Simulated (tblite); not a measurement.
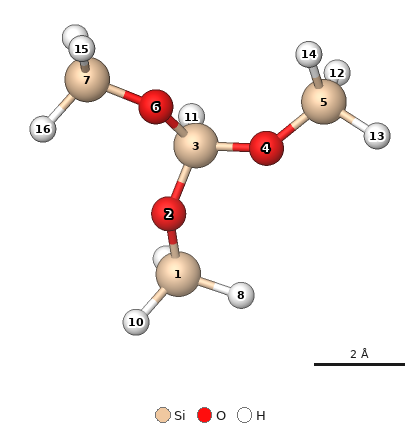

The input geometry (ball-and-stick view, seen at a tilt; atoms are numbered from 1 in the order of the input).

Geometry relaxation of Si4H10O3 (part 1 of 2)

System: Si4H10O3.
Method: GFN2-xTB geometry optimisation, gas phase (tblite 0.8.0).

Input
```
{"job": {"kind": "relax", "xc": "GFN2-xTB", "basis": "xTB"}, "charge": 0, "multiplicity": 1}
Si    -1.106778     2.865443     0.223136
O     -0.055843     1.575054     0.211066
Si    -0.071821    -0.028167    -0.170142
O     -1.038217    -0.847573     0.875233
Si    -1.676444    -2.370894     1.038889
O      1.475002    -0.632606    -0.115882
Si     2.905572    -0.463073    -0.931513
H     -2.242773     2.566681     1.131508
H     -1.614171     3.094473    -1.131513
H     -0.381721     4.087047     0.696494
H     -0.592203    -0.156797    -1.539387
H     -2.488862    -2.693522    -0.144387
H     -2.528936    -2.417937     2.250102
H     -0.572439    -3.376996     1.157693
H      3.920749    -1.344181    -0.318203
H      3.361336     0.951249    -0.856794
H      2.709971    -0.812293    -2.344792
```

The first line tells a small driver script what to run in tblite; the rest is the geometry in Å.

Hardware: 1 CPU thread, shared host.

Command:
```bash
OMP_NUM_THREADS=1 python <driver script> task.json out
```

What the program printed
```
step      E/eV     max force
  0    -668.01676    0.863
  1    -668.07408    0.591
  2    -668.16180    0.592
  3    -668.18325    0.392
  4    -668.21743    0.428
  5    -668.23522    0.495
  6    -668.28950    0.524
  7    -668.31407    0.411
  8    -668.32209    0.161
  9    -668.32483    0.120
 10    -668.32772    0.174
 11    -668.33243    0.199
 12    -668.33725    0.198
 13    -668.34001    0.103
 14    -668.34092    0.052
 15    -668.34145    0.074
 16    -668.34224    0.085
 17    -668.34328    0.096
 18    -668.34440    0.094
 19    -668.34528    0.071
 20    -668.34594    0.065
 21    -668.34661    0.064
 22    -668.34751    0.075
 23    -668.34887    0.105
 24    -668.35081    0.121
 25    -668.35313    0.115
 26    -668.35534    0.097
 27    -668.35724    0.105
 28    -668.35943    0.120
 29    -668.36268    0.155
 30    -668.36683    0.162
 31    -668.37096    0.139
 32    -668.37398    0.087
 33    -668.37565    0.061
 34    -668.37660    0.062
 35    -668.37733    0.049
 36    -668.37766    0.108
 37    -668.37835    0.056
 38    -668.37877    0.046
 39    -668.37945    0.040
 40    -668.37963    0.039
 41    -668.37978    0.036
 42    -668.38001    0.048
 43    -668.38021    0.030
 44    -668.38078    0.039
 45    -668.37839    0.212
 46    -668.38255    0.080
 47    -668.38411    0.063
 48    -668.37358    0.334
 49    -668.38506    0.069
 50    -668.38506    0.077
 51    -668.38493    0.069
 52    -668.38520    0.084
 53    -668.38538    0.089
 54    -668.38621    0.137
 55    -668.38737    0.161
 56    -668.39178    0.240
 57    -668.39870    0.193
 58    -668.40508    0.192
 59    -668.40618    0.227
 60    -668.41034    0.173
 61    -668.41183    0.087
 62    -668.41283    0.092
 63    -668.41556    0.124
 64    -668.41698    0.087
 65    -668.41809    0.067
 66    -668.41872    0.043
 67    -668.41907    0.044
 68    -668.41922    0.035
 69    -668.41933    0.032
 70    -668.41956    0.029
 71    -668.41983    0.049
 72    -668.42025    0.063
 73    -668.42062    0.053
 74    -668.42091    0.039
 75    -668.42115    0.036
 76    -668.42147    0.053
 77    -668.42205    0.085
 78    -668.42307    0.099
 79    -668.42443    0.118
 80    -668.42609    0.088
 81    -668.42778    0.110
 82    -668.42975    0.086
 83    -668.43105    0.149
 84    -668.43380    0.111
 85    -668.44203    0.206
 86    -668.45011    0.248
 87    -668.45236    0.404
 88    -668.47022    0.164
 89    -668.48326    0.249
 90    -668.48758    0.480
 91    -668.49434    0.195
 92    -668.49760    0.158
 93    -668.50151    0.382
 94    -668.50601    0.180
 95    -668.50789    0.101
 96    -668.51041    0.110
 97    -668.51190    0.097
 98    -668.51313    0.068
 99    -668.51393    0.061
100    -668.51429    0.038
101    -668.51448    0.027
102    -668.51463    0.026
103    -668.51481    0.033
104    -668.51497    0.028
105    -668.51510    0.026
106    -668.51520    0.021
107    -668.51526    0.021
108    -668.51530    0.014
109    -668.51532    0.011
110    -668.51534    0.010
111    -668.51536    0.012
112    -668.51537    0.011
113    -668.51539    0.009
114    -668.51540    0.010
115    -668.51541    0.010
116    -668.51543    0.014
117    -668.51547    0.017
118    -668.51553    0.022
119    -668.51562    0.025
120    -668.51572    0.023
121    -668.51581    0.020
122    -668.51588    0.020
123    -668.51595    0.019
124    -668.51602    0.028
125    -668.51611    0.033
126    -668.51622    0.029
127    -668.51631    0.020
128    -668.51638    0.017
129    -668.51643    0.017
130    -668.51647    0.015
131    -668.51653    0.015
132    -668.51658    0.019
133    -668.51664    0.019
134    -668.51671    0.023
135    -668.51678    0.025
136    -668.51684    0.019
137    -668.51688    0.013
138    -668.51691    0.012
139    -668.51692    0.015
140    -668.51695    0.017
141    -668.51699    0.018
142    -668.51704    0.014
143    -668.51709    0.016
144    -668.51713    0.016
145    -668.51717    0.016
146    -668.51720    0.013
147    -668.51723    0.016
148    -668.51726    0.021
149    -668.51730    0.019
150    -668.51732    0.013
151    -668.51734    0.008
```

Trajectory as extended XYZ (Å, eV, eV/Å), 27 frames, from step=0 to step=151
```
17
Properties=species:S:1:pos:R:3:forces:R:3 step=0 energy=-668.01676
Si   -1.1068    2.8654    0.2231    0.3060  -0.2460   0.4050
O    -0.0558    1.5751    0.2111   -0.6480  -0.2350  -0.1200
Si   -0.0718   -0.0282   -0.1701    0.5090   0.1140   0.3010
O    -1.0382   -0.8476    0.8752    0.2730  -0.3950  -0.4630
Si   -1.6764   -2.3709    1.0389    0.4590   0.0230   0.0930
O     1.4750   -0.6326   -0.1159   -0.4990   0.5880  -0.3870
Si    2.9056   -0.4631   -0.9315   -0.2090   0.3360   0.2730
H    -2.2428    2.5667    1.1315    0.3320   0.0120  -0.2180
H    -1.6142    3.0945   -1.1315    0.0770  -0.0970  -0.0120
H    -0.3817    4.0870    0.6965   -0.0530  -0.6800  -0.1610
H    -0.5922   -0.1568   -1.5394    0.1300  -0.0310   0.3440
H    -2.4889   -2.6935   -0.1444    0.1060   0.1460   0.0630
H    -2.5289   -2.4179    2.2501    0.3080   0.3160  -0.2710
H    -0.5724   -3.3770    1.1577   -0.3650   0.4640  -0.0500
H     3.9207   -1.3442   -0.3182   -0.4430   0.0920   0.0490
H     3.3613    0.9512   -0.8568   -0.1900  -0.3750   0.0340
H     2.7100   -0.8123   -2.3448   -0.0930  -0.0320   0.1200
17
Properties=species:S:1:pos:R:3:forces:R:3 step=6 energy=-668.28950
Si   -1.1245    2.8243    0.2199    0.1950   0.0310   0.4850
O    -0.1445    1.5288    0.2459    0.0070   0.0100   0.0050
Si   -0.0742   -0.0199   -0.1859    0.2560   0.0150   0.0590
O    -0.9479   -0.9151    0.8208   -0.0560   0.1050   0.1240
Si   -1.6450   -2.3644    1.0099    0.3120  -0.2190   0.2210
O     1.4590   -0.5190   -0.1483   -0.1210  -0.0040   0.0740
Si    2.8728   -0.4276   -0.9372    0.0670   0.2850   0.2270
H    -2.2217    2.5450    1.1368   -0.1350   0.0110   0.0200
H    -1.5818    3.0560   -1.1281   -0.1440   0.0110  -0.3910
H    -0.3040    3.9422    0.6922    0.0650  -0.1350  -0.0170
H    -0.5833   -0.1727   -1.5187   -0.1590  -0.0300  -0.3910
H    -2.4659   -2.6496   -0.1485   -0.1500  -0.0420  -0.2590
H    -2.4504   -2.2819    2.2201   -0.0150   0.1610   0.0820
H    -0.5602   -3.3384    1.1567   -0.0650  -0.0270  -0.0330
H     3.7728   -1.3439   -0.2570   -0.0230  -0.1250   0.1530
H     3.3331    0.9565   -0.8326    0.0370   0.0120  -0.0620
H     2.6681   -0.8244   -2.3145   -0.0710  -0.0600  -0.2980
17
Properties=species:S:1:pos:R:3:forces:R:3 step=12 energy=-668.33725
Si   -1.1247    2.8132    0.2506   -0.0920  -0.0050  -0.1750
O    -0.1590    1.5104    0.2465    0.0020   0.0150  -0.0030
Si   -0.0812   -0.0280   -0.2153   -0.0340   0.0020  -0.0280
O    -0.9386   -0.9095    0.8222    0.0120  -0.0370  -0.0420
Si   -1.6140   -2.3726    1.0171   -0.1080   0.0260  -0.0690
O     1.4542   -0.5009   -0.1428    0.0030  -0.0030  -0.0370
Si    2.8737   -0.4019   -0.9235    0.0010  -0.0750  -0.0860
H    -2.2572    2.5538    1.1378    0.0030   0.0320   0.0030
H    -1.5860    3.0338   -1.1311    0.0200  -0.0050   0.1450
H    -0.2492    3.8881    0.7002    0.0460  -0.0050   0.0510
H    -0.6017   -0.1751   -1.5640    0.0140  -0.0110   0.0190
H    -2.4544   -2.6442   -0.1592    0.0780  -0.0110   0.0860
H    -2.4216   -2.2046    2.2223    0.0410   0.0140   0.0140
H    -0.5561   -3.3709    1.1484   -0.0020  -0.0230   0.0040
H     3.7144   -1.3603   -0.2057   -0.0450   0.0590   0.0060
H     3.3510    0.9790   -0.8520    0.0190  -0.0370  -0.0140
H     2.6528   -0.8145   -2.3199    0.0420   0.0640   0.1270
17
Properties=species:S:1:pos:R:3:forces:R:3 step=18 energy=-668.34440
Si   -1.1305    2.8150    0.2479    0.0170  -0.0250   0.0290
O    -0.1667    1.5101    0.2407   -0.0370  -0.0370  -0.0350
Si   -0.0871   -0.0258   -0.2306   -0.0240  -0.0150  -0.0230
O    -0.9329   -0.9195    0.8048   -0.0040   0.0070  -0.0280
Si   -1.6176   -2.3739    1.0198    0.0350   0.0150  -0.0070
O     1.4482   -0.4972   -0.1582   -0.0290   0.0190  -0.0070
Si    2.8742   -0.4026   -0.9219   -0.0160   0.0180   0.0120
H    -2.2653    2.5724    1.1380    0.0080   0.0130   0.0030
H    -1.5974    3.0365   -1.1211   -0.0130   0.0350  -0.0120
H    -0.2294    3.8611    0.7183    0.0000   0.0210   0.0140
H    -0.6054   -0.1812   -1.5793    0.0080   0.0140   0.0250
H    -2.4431   -2.6569   -0.1548   -0.0400  -0.0240   0.0050
H    -2.4010   -2.1799    2.2351   -0.0010  -0.0040   0.0150
H    -0.5671   -3.3823    1.1488   -0.0030  -0.0110   0.0240
H     3.6932   -1.3506   -0.1815    0.0500  -0.0460   0.0500
H     3.3672    0.9693   -0.8633    0.0320   0.0560   0.0190
H     2.6633   -0.7985   -2.3113    0.0180  -0.0360  -0.0850
17
Properties=species:S:1:pos:R:3:forces:R:3 step=24 energy=-668.35081
Si   -1.1327    2.8231    0.2489    0.0030   0.0450   0.0790
O    -0.1996    1.4995    0.2141   -0.0030   0.0250   0.0010
Si   -0.0993   -0.0321   -0.2587    0.0470  -0.0060  -0.0120
O    -0.9373   -0.9346    0.7718   -0.0110  -0.0110   0.0110
Si   -1.6223   -2.3806    1.0226    0.0180  -0.0510   0.0550
O     1.4420   -0.4833   -0.1916    0.0540   0.0080  -0.0390
Si    2.8867   -0.4047   -0.9260    0.0510   0.0310   0.0280
H    -2.2636    2.6011    1.1472   -0.0230  -0.0200   0.0210
H    -1.6164    3.0749   -1.1081    0.0140   0.0380  -0.0270
H    -0.2173    3.8455    0.7492   -0.0020  -0.0020  -0.0340
H    -0.6133   -0.1825   -1.6023   -0.0430  -0.0140  -0.1070
H    -2.4610   -2.6917   -0.1356   -0.0390  -0.0030   0.0150
H    -2.3743   -2.1666    2.2552   -0.0260   0.0040  -0.0120
H    -0.5805   -3.3957    1.1716    0.0190  -0.0030  -0.0030
H     3.6922   -1.3449   -0.1412   -0.0640   0.0540  -0.0850
H     3.3977    0.9702   -0.8564   -0.0420  -0.0930  -0.0030
H     2.7012   -0.8016   -2.3292    0.0460  -0.0020   0.1120
17
Properties=species:S:1:pos:R:3:forces:R:3 step=30 energy=-668.36683
Si   -1.1467    2.8486    0.2818   -0.0370   0.0080  -0.1240
O    -0.3094    1.4690    0.1370   -0.0090   0.0440   0.0170
Si   -0.1315   -0.0491   -0.3634   -0.1170   0.0500   0.0030
O    -0.9321   -0.9939    0.6648    0.0500  -0.0870  -0.0480
Si   -1.6179   -2.4127    1.0481   -0.0670   0.0440  -0.0310
O     1.4309   -0.4198   -0.3052   -0.0820  -0.0060   0.0280
Si    2.9272   -0.3907   -0.9198   -0.0650  -0.0570  -0.0170
H    -2.2772    2.6551    1.1923    0.0410  -0.0340  -0.0090
H    -1.6369    3.2061   -1.0605    0.0620  -0.0060   0.1390
H    -0.1660    3.7992    0.8045   -0.0140  -0.0300  -0.0230
H    -0.6512   -0.1953   -1.7103    0.0200  -0.0230   0.0110
H    -2.5303   -2.7793   -0.0470    0.0850   0.0230   0.1110
H    -2.3202   -2.1108    2.2952    0.0030  -0.0110  -0.0360
H    -0.5881   -3.4379    1.2307    0.0010   0.0490  -0.0360
H     3.6502   -1.3243   -0.0711    0.0720  -0.0990   0.0570
H     3.4626    0.9588   -0.8336    0.0330   0.1590   0.0030
H     2.8390   -0.8271   -2.3120    0.0240  -0.0220  -0.0430
17
Properties=species:S:1:pos:R:3:forces:R:3 step=36 energy=-668.37766
Si   -1.1627    2.8689    0.3071    0.0680  -0.0790  -0.0300
O    -0.4489    1.4355    0.0667   -0.0310  -0.0030  -0.0110
Si   -0.1822   -0.0551   -0.4748    0.0290  -0.0060  -0.0120
O    -0.8951   -1.0915    0.5267   -0.0090  -0.0120  -0.0090
Si   -1.6133   -2.4348    1.0741    0.0150   0.0920  -0.0160
O     1.4032   -0.3264   -0.4329    0.0280   0.0100  -0.0320
Si    2.9517   -0.3772   -0.9050   -0.0690  -0.0330   0.0360
H    -2.2752    2.6923    1.2391   -0.0030  -0.0260   0.0110
H    -1.6407    3.3438   -0.9925   -0.0020   0.0100  -0.0010
H    -0.1036    3.7153    0.8516   -0.0020   0.0120   0.0080
H    -0.6892   -0.2178   -1.8242    0.0030   0.0180   0.0340
H    -2.5874   -2.8594    0.0671   -0.0010  -0.0030   0.0010
H    -2.2529   -2.0283    2.3234   -0.0060   0.0020   0.0080
H    -0.5907   -3.4576    1.2810    0.0340  -0.0120  -0.0080
H     3.5870   -1.3192    0.0168   -0.0120   0.0200  -0.0110
H     3.5185    0.9687   -0.8040   -0.0340  -0.0130  -0.0020
H     2.9838   -0.8613   -2.2886   -0.0060   0.0210   0.0340
17
Properties=species:S:1:pos:R:3:forces:R:3 step=42 energy=-668.38001
Si   -1.1600    2.8642    0.3230    0.0210  -0.0290   0.0070
O    -0.5683    1.3917    0.0168    0.0020   0.0210  -0.0210
Si   -0.2096   -0.0657   -0.5565   -0.0090   0.0030   0.0020
O    -0.8578   -1.1628    0.4218   -0.0100  -0.0080   0.0020
Si   -1.5994   -2.4340    1.0894    0.0130   0.0280  -0.0070
O     1.3874   -0.2392   -0.5316    0.0000  -0.0220  -0.0090
Si    2.9590   -0.3700   -0.8865   -0.0450   0.0030   0.0160
H    -2.2635    2.6993    1.2685    0.0010  -0.0030   0.0150
H    -1.6348    3.4325   -0.9405    0.0170  -0.0160  -0.0030
H    -0.0504    3.6362    0.8827   -0.0140  -0.0140  -0.0030
H    -0.7202   -0.2261   -1.9015   -0.0010   0.0060  -0.0160
H    -2.6202   -2.9038    0.1501    0.0020   0.0180  -0.0020
H    -2.1935   -1.9453    2.3340    0.0210  -0.0090  -0.0150
H    -0.5818   -3.4612    1.3091    0.0070   0.0020   0.0180
H     3.5121   -1.3119    0.0873   -0.0050   0.0320  -0.0100
H     3.5325    0.9715   -0.7794    0.0140  -0.0070   0.0180
H     3.0710   -0.8795   -2.2551   -0.0120  -0.0050   0.0070
17
Properties=species:S:1:pos:R:3:forces:R:3 step=48 energy=-668.37358
Si   -1.1449    2.8217    0.3598    0.1750  -0.2350  -0.1170
O    -0.8107    1.2986   -0.1056    0.0110   0.1490  -0.0260
Si   -0.2840   -0.0901   -0.7393    0.0990   0.0680   0.2670
O    -0.7695   -1.3040    0.2079   -0.1450  -0.0500  -0.0240
Si   -1.5474   -2.4127    1.1098    0.0470   0.3210  -0.0830
O     1.3302   -0.0752   -0.7301    0.1050  -0.0780  -0.0800
Si    2.9307   -0.3459   -0.8371   -0.2860  -0.0740   0.1070
H    -2.2202    2.6815    1.3378   -0.0250   0.0140   0.0360
H    -1.5853    3.5635   -0.8314    0.0590  -0.0900   0.0870
H     0.0630    3.4285    0.9461   -0.1400  -0.1160  -0.0910
H    -0.7933   -0.2275   -2.0908    0.0400  -0.0350   0.1020
H    -2.6610   -2.9460    0.3118    0.0790   0.0820   0.0520
H    -2.0290   -1.7472    2.3365    0.0860  -0.1140  -0.2090
H    -0.5472   -3.4443    1.3743    0.0110  -0.0120   0.0400
H     3.3217   -1.2640    0.2518   -0.0880   0.1500  -0.2040
H     3.5496    0.9706   -0.7042    0.0200   0.0310   0.0380
H     3.1998   -0.9114   -2.1658   -0.0480  -0.0130   0.1040
17
Properties=species:S:1:pos:R:3:forces:R:3 step=54 energy=-668.38621
Si   -1.1500    2.8335    0.3498    0.0790  -0.0820  -0.0300
O    -0.7400    1.3261   -0.0730   -0.0020   0.0310  -0.0310
Si   -0.2634   -0.0827   -0.6873    0.0490   0.0330   0.1120
O    -0.7966   -1.2624    0.2683   -0.0520  -0.0080  -0.0580
Si   -1.5619   -2.4190    1.1027    0.0210   0.1340  -0.0160
O     1.3452   -0.1247   -0.6742    0.0190  -0.0210  -0.0580
Si    2.9380   -0.3517   -0.8526   -0.1130  -0.0300   0.0710
H    -2.2321    2.6875    1.3208   -0.0220   0.0120   0.0240
H    -1.5981    3.5214   -0.8651    0.0240  -0.0290   0.0320
H     0.0307    3.4826    0.9296   -0.0520  -0.0490  -0.0360
H    -0.7718   -0.2273   -2.0365    0.0190  -0.0240   0.0510
H    -2.6488   -2.9302    0.2622    0.0240   0.0340   0.0200
H    -2.0697   -1.8035    2.3340    0.0270  -0.0460  -0.0720
H    -0.5571   -3.4482    1.3603    0.0120  -0.0210   0.0240
H     3.3724   -1.2720    0.2056   -0.0340   0.0560  -0.0860
H     3.5472    0.9701   -0.7212    0.0180   0.0270   0.0170
H     3.1581   -0.9037   -2.1918   -0.0150  -0.0180   0.0360
17
Properties=species:S:1:pos:R:3:forces:R:3 step=60 energy=-668.41034
Si   -1.1028    2.6881    0.3978   -0.0340  -0.1350  -0.0970
O    -1.0472    1.1868   -0.2188    0.1020   0.0650   0.1230
Si   -0.3443   -0.1014   -0.8797    0.0020   0.0240  -0.0430
O    -0.6645   -1.4266   -0.0249   -0.0820  -0.0050   0.1140
Si   -1.4332   -2.3185    1.0928    0.0400   0.0350  -0.1290
O     1.2504    0.1037   -0.9213    0.0950   0.0220   0.0590
Si    2.8147   -0.2921   -0.7620   -0.1050   0.0390  -0.0580
H    -2.1482    2.5911    1.4182    0.0310   0.0430  -0.0230
H    -1.4532    3.5508   -0.7330   -0.0230   0.0150   0.0570
H     0.1875    3.0904    0.9618   -0.0180  -0.0580   0.0030
H    -0.8495   -0.2327   -2.2261   -0.0170  -0.0640  -0.0530
H    -2.6315   -2.8456    0.4348    0.0230  -0.0050   0.0340
H    -1.7883   -1.4908    2.2449    0.0120   0.0100   0.0050
H    -0.4716   -3.3663    1.4429   -0.0220   0.0430  -0.0190
H     3.0032   -1.1682    0.3927   -0.0150  -0.0270   0.0120
H     3.5032    0.9856   -0.5746   -0.0280  -0.0030  -0.0170
H     3.1778   -0.9584   -2.0140    0.0400   0.0010   0.0330
17
Properties=species:S:1:pos:R:3:forces:R:3 step=66 energy=-668.41872
Si   -1.0964    2.6554    0.3987    0.0140  -0.0010   0.0220
O    -1.0636    1.1547   -0.2082    0.0060   0.0120  -0.0100
Si   -0.3480   -0.1028   -0.9115   -0.0150   0.0030  -0.0210
O    -0.6506   -1.4336   -0.0589    0.0060   0.0120  -0.0040
Si   -1.4111   -2.2925    1.0829   -0.0260  -0.0130   0.0320
O     1.2403    0.1541   -0.9419   -0.0300  -0.0220  -0.0040
Si    2.7872   -0.2804   -0.7476    0.0350  -0.0100   0.0030
H    -2.1370    2.5896    1.4228   -0.0100   0.0040   0.0110
H    -1.4424    3.5522   -0.7039   -0.0100  -0.0010  -0.0130
H     0.2080    3.0066    0.9602    0.0010  -0.0080   0.0080
H    -0.8608   -0.2567   -2.2556    0.0240  -0.0060   0.0120
H    -2.6201   -2.8324    0.4617   -0.0240  -0.0010  -0.0050
H    -1.7442   -1.4377    2.2234    0.0170  -0.0080  -0.0130
H    -0.4623   -3.3466    1.4405    0.0240   0.0270  -0.0080
H     2.9323   -1.1612    0.4133   -0.0150   0.0240  -0.0180
H     3.4850    0.9918   -0.5668   -0.0080   0.0020   0.0120
H     3.1860   -0.9645   -1.9778    0.0110  -0.0130  -0.0010
```
